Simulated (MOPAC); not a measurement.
# C$_{2}$H$_{6}$Cl$_{4}$O$_{2}$Si$_{2}$: geometry relaxation (part 1 of 5)

The run: geometry relaxation of C$_{2}$H$_{6}$Cl$_{4}$O$_{2}$Si$_{2}$, SMILES O[Si](Cl)(Cl)CC[Si](O)(Cl)Cl. Method and program: AM1, closed shell (MOPAC 23.2.5).

The atoms were displaced at random from an optimised geometry.

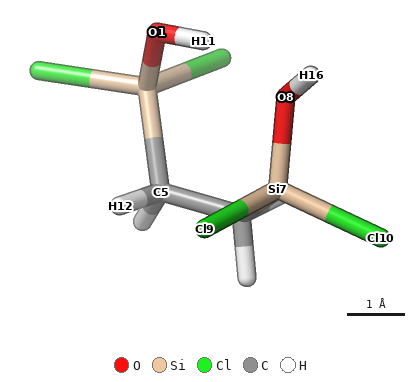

The structure as given in the input (stick view, seen at a tilt; atoms are numbered from 1 in the order of the input). Bond lengths as drawn: Cl–Si 2.03 to 2.06 Å, C–C 1.52 Å, C–H 1.09 to 1.12 Å, C–Si 1.84 to 1.89 Å, H–O 0.96 to 0.98 Å and O–Si 1.60 to 1.64 Å.

Input (c2h6cl4o2si2.mop)
```
AM1 DISP CYCLES=300 EF GNORM=0.02 PRECISE MULLIK AUX(PRECISION=6) T=10M THREADS=1
job C2H6Cl4O2Si2

O 1.375007 1 -1.312152 1 1.338922 1
Si 1.924883 1 -0.057570 1 0.502888 1
Cl 3.390923 1 0.798015 1 1.620839 1
Cl 2.746025 1 -0.664940 1 -1.280090 1
C 0.622111 1 1.254036 1 0.105508 1
C -0.464864 1 0.814595 1 -0.858060 1
Si -1.763620 1 -0.342036 1 -0.261047 1
O -1.115069 1 -1.803221 1 0.086400 1
Cl -2.666386 1 0.414912 1 1.433933 1
Cl -3.222488 1 -0.585906 1 -1.656210 1
H 0.555538 1 -1.721086 1 1.000819 1
H 0.217321 1 1.574484 1 1.065778 1
H 1.181319 1 2.103538 1 -0.311239 1
H -1.023535 1 1.699213 1 -1.221652 1
H -0.049244 1 0.351058 1 -1.784839 1
H -1.687217 1 -2.544753 1 0.292858 1
```

Launch command:
```bash
mopac c2h6cl4o2si2.mop
```

The program's output
```
MOPAC v23.2.5
AM1 CALCULATION RESULTS

 *  AM1        - The AM1 Hamiltonian to be used
 *  PRECISE    - TIGHTER CRITERIA TO BE USED
 *  EF         - USE EF ROUTINE FOR MINIMUM SEARCH
 *  THREADS=1  - MULTI-THREADING NOT USED
 *  CYCLES=    - DO A MAXIMUM OF 300 STEPS
 *  GNORM      - EXIT WHEN GRADIENT NORM DROPS BELOW 0.020
 *  AUX        - OUTPUT AUXILIARY INFORMATION
 *  DISP       - PRINT DISPERSION AND HYDROGEN BOND ENERGIES
 *  MULLIK     - THE MULLIKEN ANALYSIS TO BE PERFORMED
AM1 DISP CYCLES=300 EF GNORM=0.02 PRECISE MULLIK AUX(PRECISION=6) T=10M THREADS=1
 job C2H6Cl4O2Si2

   ATOM   CHEMICAL          X               Y               Z
  NUMBER   SYMBOL      (ANGSTROMS)     (ANGSTROMS)     (ANGSTROMS)

     1       O          1.37500700  *  -1.31215200  *   1.33892200  *
     2      Si          1.92488300  *  -0.05757000  *   0.50288800  *
     3      Cl          3.39092300  *   0.79801500  *   1.62083900  *
     4      Cl          2.74602500  *  -0.66494000  *  -1.28009000  *
     5       C          0.62211100  *   1.25403600  *   0.10550800  *
     6       C         -0.46486400  *   0.81459500  *  -0.85806000  *
     7      Si         -1.76362000  *  -0.34203600  *  -0.26104700  *
     8       O         -1.11506900  *  -1.80322100  *   0.08640000  *
     9      Cl         -2.66638600  *   0.41491200  *   1.43393300  *
    10      Cl         -3.22248800  *  -0.58590600  *  -1.65621000  *
    11       H          0.55553800  *  -1.72108600  *   1.00081900  *
    12       H          0.21732100  *   1.57448400  *   1.06577800  *
    13       H          1.18131900  *   2.10353800  *  -0.31123900  *
    14       H         -1.02353500  *   1.69921300  *  -1.22165200  *
    15       H         -0.04924400  *   0.35105800  *  -1.78483900  *
    16       H         -1.68721700  *  -2.54475300  *   0.29285800  *

          CARTESIAN COORDINATES

    NO.       ATOM           X           Y           Z

     1         O          1.3750     -1.3122      1.3389
     2        Si          1.9249     -0.0576      0.5029
     3        Cl          3.3909      0.7980      1.6208
     4        Cl          2.7460     -0.6649     -1.2801
     5         C          0.6221      1.2540      0.1055
     6         C         -0.4649      0.8146     -0.8581
     7        Si         -1.7636     -0.3420     -0.2610
     8         O         -1.1151     -1.8032      0.0864
     9        Cl         -2.6664      0.4149      1.4339
    10        Cl         -3.2225     -0.5859     -1.6562
    11         H          0.5555     -1.7211      1.0008
    12         H          0.2173      1.5745      1.0658
    13         H          1.1813      2.1035     -0.3112
    14         H         -1.0235      1.6992     -1.2217
    15         H         -0.0492      0.3511     -1.7848
    16         H         -1.6872     -2.5448      0.2929

           Empirical Formula: C2 H6 O2 Si2 Cl4  =    16 atoms

      MOLECULAR POINT GROUP   :   C1

      RHF CALCULATION, NO. OF DOUBLY OCCUPIED LEVELS = 31

          Geometry optimization using EF

          DIAGONAL MATRIX USED AS START HESSIAN
```

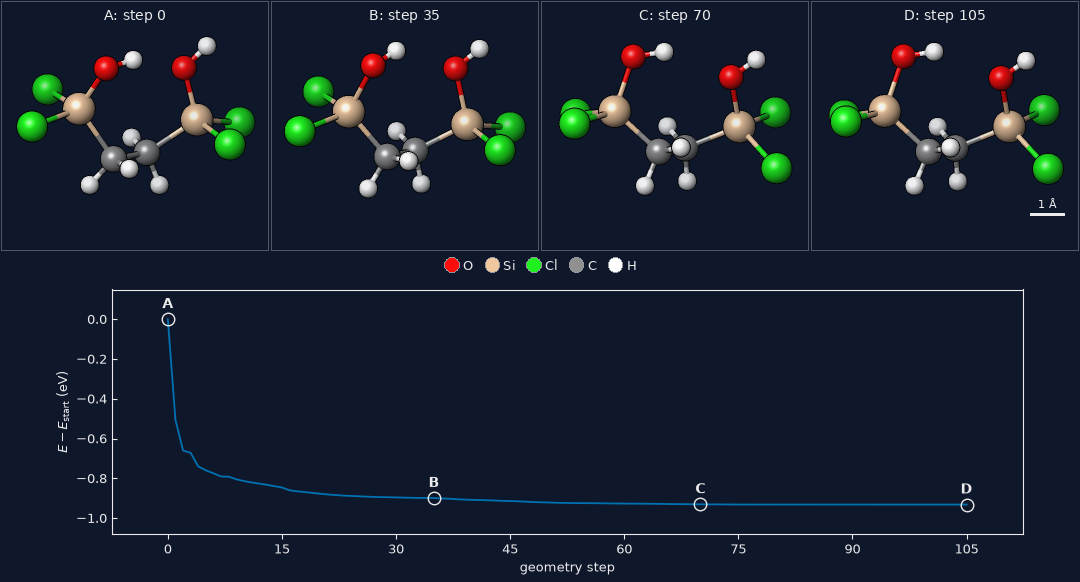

Frames of the relaxation (ball-and-stick view, seen at a tilt) above the curves, on which the letters mark them (steps are counted from 0).

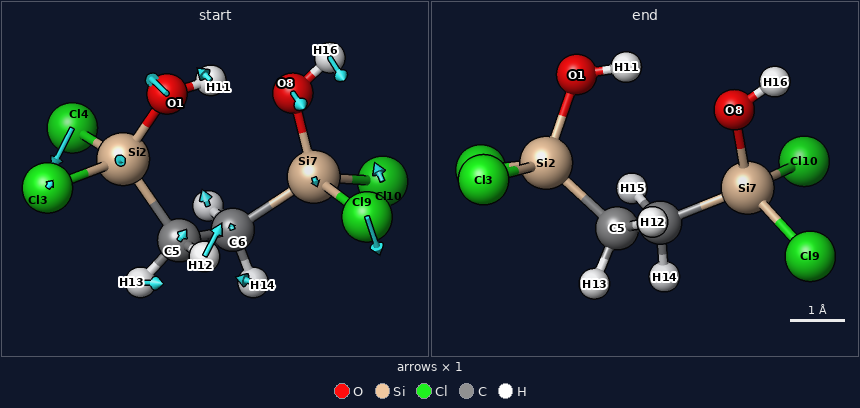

Before (left) and after (right) the relaxation, at one scale (ball-and-stick view, seen at a tilt). The teal arrows give the displacements, at true length. O1 moves most after the best rigid fit: 0.99 Å. Largest moves by element: O 0.99 Å, H 0.97 Å, Cl 0.95 Å, Si 0.30 Å, C 0.29 Å. Among the contacts that change: O1–Si2 1.605 → 1.748 Å, Si7–O8 1.636 → 1.756 Å, Si2–C5 1.891 → 1.809 Å, C6–Si7 1.839 → 1.797 Å. Among the angles that change: C5–C6–Si7 118.8° → 110.4°, Si7–C6–H15 105.7° → 110.8°, Si2–C5–H13 105.4° → 110.1°. Over 105 geometry steps the energy falls by 0.932 eV. The largest force component goes from 4.9 to 0.0002 eV/Å. (Atoms are counted from 1 in the order of the input.)

```
 CYCLE:     1 TIME:   0.008 TIME LEFT: 10.00M  GRAD.:   247.430 HEAT: -318.8012
 CYCLE:     2 TIME:   0.000 TIME LEFT: 10.00M  GRAD.:   126.595 HEAT: -330.4682
 CYCLE:     3 TIME:   0.008 TIME LEFT: 10.00M  GRAD.:    63.362 HEAT: -334.0221
 CYCLE:     4 TIME:   0.008 TIME LEFT: 10.00M  GRAD.:    77.505 HEAT: -334.3013
 CYCLE:     5 TIME:   0.008 TIME LEFT: 10.00M  GRAD.:    38.863 HEAT: -335.8708
 CYCLE:     6 TIME:   0.008 TIME LEFT: 10.00M  GRAD.:    24.970 HEAT: -336.3239
 CYCLE:     7 TIME:   0.008 TIME LEFT: 10.00M  GRAD.:    21.439 HEAT: -336.6672
 CYCLE:     8 TIME:   0.000 TIME LEFT: 10.00M  GRAD.:    16.124 HEAT: -337.0366
 CYCLE:     9 TIME:   0.008 TIME LEFT: 10.00M  GRAD.:    31.635 HEAT: -337.0571
 CYCLE:    10 TIME:   0.000 TIME LEFT: 10.00M  GRAD.:    23.310 HEAT: -337.3613
 CYCLE:    11 TIME:   0.008 TIME LEFT: 10.00M  GRAD.:    16.851 HEAT: -337.5695
 CYCLE:    12 TIME:   0.000 TIME LEFT: 10.00M  GRAD.:     7.563 HEAT: -337.7301
 CYCLE:    13 TIME:   0.008 TIME LEFT: 10.00M  GRAD.:     9.718 HEAT: -337.8553
 CYCLE:    14 TIME:   0.000 TIME LEFT: 10.00M  GRAD.:    11.591 HEAT: -338.0002
 CYCLE:    15 TIME:   0.008 TIME LEFT: 10.00M  GRAD.:     9.920 HEAT: -338.1555
 CYCLE:    16 TIME:   0.008 TIME LEFT: 10.00M  GRAD.:     9.246 HEAT: -338.3139
 CYCLE:    17 TIME:   0.000 TIME LEFT: 10.00M  GRAD.:    13.396 HEAT: -338.6392
 CYCLE:    18 TIME:   0.008 TIME LEFT: 10.00M  GRAD.:    11.713 HEAT: -338.7578
 CYCLE:    19 TIME:   0.000 TIME LEFT: 10.00M  GRAD.:     7.822 HEAT: -338.8402
 CYCLE:    20 TIME:   0.008 TIME LEFT: 10.00M  GRAD.:     8.015 HEAT: -338.9376
 CYCLE:    21 TIME:   0.000 TIME LEFT: 10.00M  GRAD.:     7.458 HEAT: -339.0345
 CYCLE:    22 TIME:   0.008 TIME LEFT: 10.00M  GRAD.:     6.809 HEAT: -339.1191
 CYCLE:    23 TIME:   0.000 TIME LEFT: 10.00M  GRAD.:     5.140 HEAT: -339.1847
 CYCLE:    24 TIME:   0.008 TIME LEFT: 10.00M  GRAD.:     4.587 HEAT: -339.2477
 CYCLE:    25 TIME:   0.008 TIME LEFT: 10.00M  GRAD.:     5.214 HEAT: -339.2868
 CYCLE:    26 TIME:   0.000 TIME LEFT: 10.00M  GRAD.:     4.041 HEAT: -339.3254
 CYCLE:    27 TIME:   0.008 TIME LEFT: 10.00M  GRAD.:     3.980 HEAT: -339.3655
 CYCLE:    28 TIME:   0.000 TIME LEFT: 10.00M  GRAD.:     3.491 HEAT: -339.4006
 CYCLE:    29 TIME:   0.008 TIME LEFT: 10.00M  GRAD.:     2.864 HEAT: -339.4235
 CYCLE:    30 TIME:   0.000 TIME LEFT: 10.00M  GRAD.:     2.750 HEAT: -339.4421
 CYCLE:    31 TIME:   0.008 TIME LEFT: 10.00M  GRAD.:     3.145 HEAT: -339.4613
 CYCLE:    32 TIME:   0.000 TIME LEFT: 10.00M  GRAD.:     3.448 HEAT: -339.4833
 CYCLE:    33 TIME:   0.008 TIME LEFT: 10.00M  GRAD.:     3.067 HEAT: -339.5057
 CYCLE:    34 TIME:   0.000 TIME LEFT: 10.00M  GRAD.:     2.273 HEAT: -339.5146
 CYCLE:    35 TIME:   0.008 TIME LEFT: 10.00M  GRAD.:     2.741 HEAT: -339.5284
 CYCLE:    36 TIME:   0.000 TIME LEFT: 10.00M  GRAD.:     2.383 HEAT: -339.5360
 CYCLE:    37 TIME:   0.008 TIME LEFT: 10.00M  GRAD.:     4.232 HEAT: -339.5882
 CYCLE:    38 TIME:   0.008 TIME LEFT: 10.00M  GRAD.:     3.853 HEAT: -339.6140
 CYCLE:    39 TIME:   0.008 TIME LEFT: 10.00M  GRAD.:     7.880 HEAT: -339.6748
 CYCLE:    40 TIME:   0.000 TIME LEFT: 10.00M  GRAD.:     4.148 HEAT: -339.7092
 CYCLE:    41 TIME:   0.008 TIME LEFT: 10.00M  GRAD.:     2.644 HEAT: -339.7456
 CYCLE:    42 TIME:   0.008 TIME LEFT: 10.00M  GRAD.:     6.765 HEAT: -339.7665
 CYCLE:    43 TIME:   0.000 TIME LEFT: 10.00M  GRAD.:     3.318 HEAT: -339.7936
 CYCLE:    44 TIME:   0.008 TIME LEFT: 10.00M  GRAD.:     4.648 HEAT: -339.8186
 CYCLE:    45 TIME:   0.000 TIME LEFT: 10.00M  GRAD.:     6.019 HEAT: -339.8592
 CYCLE:    46 TIME:   0.008 TIME LEFT: 10.00M  GRAD.:     5.286 HEAT: -339.8803
 CYCLE:    47 TIME:   0.008 TIME LEFT: 10.00M  GRAD.:     6.300 HEAT: -339.9147
 CYCLE:    48 TIME:   0.000 TIME LEFT: 10.00M  GRAD.:     5.222 HEAT: -339.9497
 CYCLE:    49 TIME:   0.008 TIME LEFT: 10.00M  GRAD.:     4.209 HEAT: -340.0026
 CYCLE:    50 TIME:   0.008 TIME LEFT: 10.00M  GRAD.:     6.009 HEAT: -340.0218
 CYCLE:    51 TIME:   0.008 TIME LEFT: 10.00M  GRAD.:     3.639 HEAT: -340.0513
 CYCLE:    52 TIME:   0.000 TIME LEFT: 10.00M  GRAD.:     4.322 HEAT: -340.0793
 CYCLE:    53 TIME:   0.008 TIME LEFT: 10.00M  GRAD.:     2.954 HEAT: -340.1000
 CYCLE:    54 TIME:   0.000 TIME LEFT: 10.00M  GRAD.:     2.213 HEAT: -340.1126
 CYCLE:    55 TIME:   0.008 TIME LEFT: 10.00M  GRAD.:     2.510 HEAT: -340.1207
 CYCLE:    56 TIME:   0.000 TIME LEFT: 10.00M  GRAD.:     2.754 HEAT: -340.1260
 CYCLE:    57 TIME:   0.008 TIME LEFT: 10.00M  GRAD.:     2.853 HEAT: -340.1342
 CYCLE:    58 TIME:   0.008 TIME LEFT: 10.00M  GRAD.:     5.535 HEAT: -340.1423
 CYCLE:    59 TIME:   0.000 TIME LEFT: 10.00M  GRAD.:     2.243 HEAT: -340.1585
 CYCLE:    60 TIME:   0.008 TIME LEFT: 10.00M  GRAD.:     1.760 HEAT: -340.1649
 CYCLE:    61 TIME:   0.000 TIME LEFT: 10.00M  GRAD.:     1.692 HEAT: -340.1745
 CYCLE:    62 TIME:   0.008 TIME LEFT: 10.00M  GRAD.:     1.725 HEAT: -340.1833
 CYCLE:    63 TIME:   0.008 TIME LEFT:  9.99M  GRAD.:     1.554 HEAT: -340.1879
 CYCLE:    64 TIME:   0.000 TIME LEFT:  9.99M  GRAD.:     1.480 HEAT: -340.1931
 CYCLE:    65 TIME:   0.008 TIME LEFT:  9.99M  GRAD.:     2.049 HEAT: -340.2035
 CYCLE:    66 TIME:   0.008 TIME LEFT:  9.99M  GRAD.:     2.540 HEAT: -340.2139
 CYCLE:    67 TIME:   0.000 TIME LEFT:  9.99M  GRAD.:     5.439 HEAT: -340.2333
 CYCLE:    68 TIME:   0.008 TIME LEFT:  9.99M  GRAD.:     2.444 HEAT: -340.2400
 CYCLE:    69 TIME:   0.008 TIME LEFT:  9.99M  GRAD.:     3.133 HEAT: -340.2470
 CYCLE:    70 TIME:   0.000 TIME LEFT:  9.99M  GRAD.:     2.450 HEAT: -340.2536
 CYCLE:    71 TIME:   0.008 TIME LEFT:  9.99M  GRAD.:     1.888 HEAT: -340.2615
 CYCLE:    72 TIME:   0.000 TIME LEFT:  9.99M  GRAD.:     1.827 HEAT: -340.2675
 CYCLE:    73 TIME:   0.008 TIME LEFT:  9.99M  GRAD.:     1.435 HEAT: -340.2719
 CYCLE:    74 TIME:   0.008 TIME LEFT:  9.99M  GRAD.:     1.136 HEAT: -340.2747
 CYCLE:    75 TIME:   0.000 TIME LEFT:  9.99M  GRAD.:     1.231 HEAT: -340.2789
 CYCLE:    76 TIME:   0.008 TIME LEFT:  9.99M  GRAD.:     1.156 HEAT: -340.2836
 CYCLE:    77 TIME:   0.008 TIME LEFT:  9.99M  GRAD.:     0.629 HEAT: -340.2849
 CYCLE:    78 TIME:   0.000 TIME LEFT:  9.99M  GRAD.:     0.699 HEAT: -340.2857
 CYCLE:    79 TIME:   0.008 TIME LEFT:  9.99M  GRAD.:     0.708 HEAT: -340.2863
 CYCLE:    80 TIME:   0.000 TIME LEFT:  9.99M  GRAD.:     0.572 HEAT: -340.2869
 CYCLE:    81 TIME:   0.008 TIME LEFT:  9.99M  GRAD.:     0.485 HEAT: -340.2872
 CYCLE:    82 TIME:   0.000 TIME LEFT:  9.99M  GRAD.:     0.470 HEAT: -340.2877
 CYCLE:    83 TIME:   0.008 TIME LEFT:  9.99M  GRAD.:     0.404 HEAT: -340.2880
 CYCLE:    84 TIME:   0.000 TIME LEFT:  9.99M  GRAD.:     0.503 HEAT: -340.2883
 CYCLE:    85 TIME:   0.008 TIME LEFT:  9.99M  GRAD.:     0.349 HEAT: -340.2885
 CYCLE:    86 TIME:   0.008 TIME LEFT:  9.99M  GRAD.:     0.288 HEAT: -340.2886
 CYCLE:    87 TIME:   0.000 TIME LEFT:  9.99M  GRAD.:     0.386 HEAT: -340.2888
 CYCLE:    88 TIME:   0.008 TIME LEFT:  9.99M  GRAD.:     0.329 HEAT: -340.2890
 CYCLE:    89 TIME:   0.000 TIME LEFT:  9.99M  GRAD.:     0.299 HEAT: -340.2891
 CYCLE:    90 TIME:   0.008 TIME LEFT:  9.99M  GRAD.:     0.187 HEAT: -340.2892
 CYCLE:    91 TIME:   0.000 TIME LEFT:  9.99M  GRAD.:     0.173 HEAT: -340.2893
 CYCLE:    92 TIME:   0.008 TIME LEFT:  9.99M  GRAD.:     0.167 HEAT: -340.2894
 CYCLE:    93 TIME:   0.000 TIME LEFT:  9.99M  GRAD.:     0.141 HEAT: -340.2894
 CYCLE:    94 TIME:   0.008 TIME LEFT:  9.99M  GRAD.:     0.172 HEAT: -340.2895
 CYCLE:    95 TIME:   0.008 TIME LEFT:  9.99M  GRAD.:     0.136 HEAT: -340.2895
 CYCLE:    96 TIME:   0.000 TIME LEFT:  9.99M  GRAD.:     0.113 HEAT: -340.2896
 CYCLE:    97 TIME:   0.008 TIME LEFT:  9.99M  GRAD.:     0.092 HEAT: -340.2897
 CYCLE:    98 TIME:   0.000 TIME LEFT:  9.99M  GRAD.:     0.058 HEAT: -340.2897
 CYCLE:    99 TIME:   0.008 TIME LEFT:  9.99M  GRAD.:     0.049 HEAT: -340.2897
 CYCLE:   100 TIME:   0.000 TIME LEFT:  9.99M  GRAD.:     0.089 HEAT: -340.2897
 CYCLE:   101 TIME:   0.008 TIME LEFT:  9.99M  GRAD.:     0.037 HEAT: -340.2897
 CYCLE:   102 TIME:   0.000 TIME LEFT:  9.99M  GRAD.:     0.024 HEAT: -340.2897
 CYCLE:   103 TIME:   0.008 TIME LEFT:  9.99M  GRAD.:     0.059 HEAT: -340.2897
 CYCLE:   104 TIME:   0.000 TIME LEFT:  9.99M  GRAD.:     0.025 HEAT: -340.2897
 CYCLE:   105 TIME:   0.008 TIME LEFT:  9.99M  GRAD.:     0.025 HEAT: -340.2897
 CYCLE:   106 TIME:   0.000 TIME LEFT:  9.99M  GRAD.:     0.013 HEAT: -340.2897

     GRADIENT =  0.01251 IS LESS THAN CUTOFF =  0.02000

 -------------------------------------------------------------------------------
 AM1 DISP CYCLES=300 EF GNORM=0.02 PRECISE MULLIK AUX(PRECISION=6) T=10M THREADS=1
 job C2H6Cl4O2Si2

     GEOMETRY OPTIMISED USING EIGENVECTOR FOLLOWING (EF).
     SCF FIELD WAS ACHIEVED

                              AM1 CALCULATION

          FINAL HEAT OF FORMATION =       -340.28971 KCAL/MOL =   -1423.77216 KJ/MOL

          TOTAL ENERGY            =     -61150.44559 KCAL/MOL = ELECTRONIC ENERGY + CORE-CORE REPULSION
          ENERGY OF ATOMS         =      60810.15587 KCAL/MOL
                              SUM =       -340.28971 KCAL/MOL
          DISPERSION ENERGY       =          0.00000 KCAL/MOL
                              SUM =       -340.28971 KCAL/MOL = FINAL HEAT OF FORMATION

          TOTAL ENERGY            =      -2651.73430 EV
          ELECTRONIC ENERGY       =      -9760.47608 EV
          CORE-CORE REPULSION     =       7108.74178 EV
          COSMO AREA              =        222.58 SQUARE ANGSTROMS
          COSMO VOLUME            =        242.92 CUBIC ANGSTROMS

          GRADIENT NORM           =          0.01251          =       0.00313 PER ATOM
          IONIZATION POTENTIAL    =         11.544673 EV
          HOMO LUMO ENERGIES (EV) =        -11.545 -1.188
          NO. OF FILLED LEVELS    =         31
          MOLECULAR WEIGHT        =        260.0512         POINT GROUP:  C1

          MOLECULAR DIMENSIONS (Angstroms)

            Atom       Atom       Distance
           Cl    10   Cl     3     7.39788
           Cl     4   Cl     9     5.37567
            H    14    H    16     4.36261

          SCF CALCULATIONS        =        112

          WALL-CLOCK TIME         =      0.508 SECONDS
          COMPUTATION TIME        =      0.502 SECONDS

   ATOM   CHEMICAL          X               Y               Z
  NUMBER   SYMBOL      (ANGSTROMS)     (ANGSTROMS)     (ANGSTROMS)

     1       O          1.68967665  *  -1.79691705  *   0.59703467  *
     2      Si          2.01477094  *  -0.10273602  *   0.31569761  *
     3      Cl          3.33172753  *   0.52896429  *   1.77250903  *
     4      Cl          2.98592003  *   0.00837221  *  -1.49839747  *
     5       C          0.53465653  *   0.93659125  *   0.34805483  *
     6       C         -0.39929975  *   0.59916745  *  -0.77682597  *
     7      Si         -1.87189732  *  -0.21290755  *  -0.14428658  *
     8       O         -1.30638194  *  -1.52409386  *   0.87793131  *
     9      Cl         -3.06045752  *   1.02159477  *   0.99725409  *
    10      Cl         -3.05527562  *  -1.00959543  *  -1.62861473  *
    11       H          0.82060567  *  -2.03181519  *   0.91291131  *
    12       H          0.01744154  *   0.82992136  *   1.34079702  *
    13       H          0.82206790  *   2.02146615  *   0.28872316  *
    14       H         -0.67583801  *   1.53464172  *  -1.33557122  *
    15       H          0.11468431  *  -0.04612953  *  -1.54113736  *
    16       H         -1.94985344  *  -2.11295132  *   1.25371125  *

                             CARTESIAN COORDINATES

   1    O        1.689676653    -1.796917053     0.597034665
   2   Si        2.014770939    -0.102736020     0.315697611
   3   Cl        3.331727526     0.528964289     1.772509031
   4   Cl        2.985920032     0.008372210    -1.498397471
   5    C        0.534656535     0.936591247     0.348054825
   6    C       -0.399299751     0.599167453    -0.776825972
   7   Si       -1.871897315    -0.212907545    -0.144286575
   8    O       -1.306381936    -1.524093863     0.877931311
   9   Cl       -3.060457518     1.021594768     0.997254087
  10   Cl       -3.055275622    -1.009595433    -1.628614726
  11    H        0.820605666    -2.031815187     0.912911308
  12    H        0.017441540     0.829921361     1.340797018
  13    H        0.822067897     2.021466146     0.288723163
  14    H       -0.675838007     1.534641724    -1.335571224
  15    H        0.114684314    -0.046129528    -1.541137357
  16    H       -1.949853443    -2.112951315     1.253711253

           Empirical Formula: C2 H6 O2 Si2 Cl4  =    16 atoms

      MOLECULAR POINT GROUP   :   C1

                  EIGENVALUES
 -37.52202 -37.40899 -37.09536 -37.04204 -36.89350 -36.10970 -34.72675 -24.84457
 -19.46471 -18.98953 -18.06479 -17.27270 -16.47280 -16.24933 -16.02762 -15.13077
 -14.97169 -14.35143 -14.11309 -13.49512 -13.30336 -13.14482 -13.00413 -12.90672
 -12.73308 -12.67481 -12.54337 -12.47955 -12.28998 -12.09766 -11.54467  -1.18827
  -0.97904  -0.70719  -0.52531  -0.01408   0.12739   0.60098   0.85086   2.90859
   2.94782   3.14729   3.91640   3.98904   4.82474   5.64443

              NET ATOMIC CHARGES AND DIPOLE CONTRIBUTIONS
```
